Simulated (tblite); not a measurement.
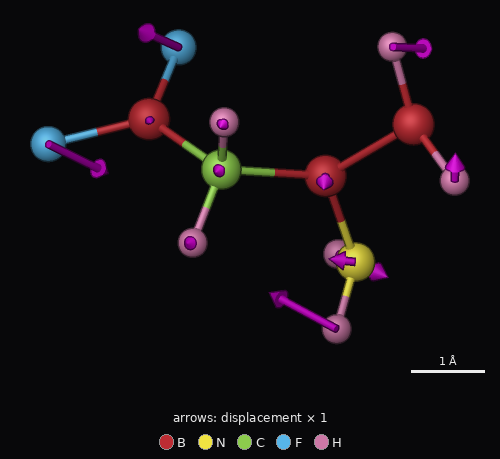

This is a relaxation of CH₆B₃F₂N. The starting structure is drawn; purple arrows show the displacements, at their true length. The two geometries are superimposed by the best rigid fit.

Style: ball-and-stick. Shown from a free direction.

The calculation used GFN2-xTB geometry optimisation, gas phase in tblite. 

Describe the change and its energy.

Answer. An F atom moves most after the best rigid fit: 1.34 Å. By element the largest moves are F 1.34 Å, H 1.28 Å, N 0.39 Å, B 0.31 Å, C 0.18 Å. Among the contacts that change: B–F 1.451 → 1.324 Å, B–N 1.505 → 1.385 Å, B–F 1.427 → 1.329 Å, H–N 1.048 → 1.006 Å. Among the angles between lasting bonds that change: B–B–N 115.8° → 128.8°, B–N–H 113.1° → 124.4°, B–B–H 113.0° → 122.8°. Groups turn about B–C by about 65°. Over 103 geometry steps the energy falls by 50.6 kcal/mol. Cost: 0.45 s on 1 thread of Arm Neoverse V1, with other jobs on the host.
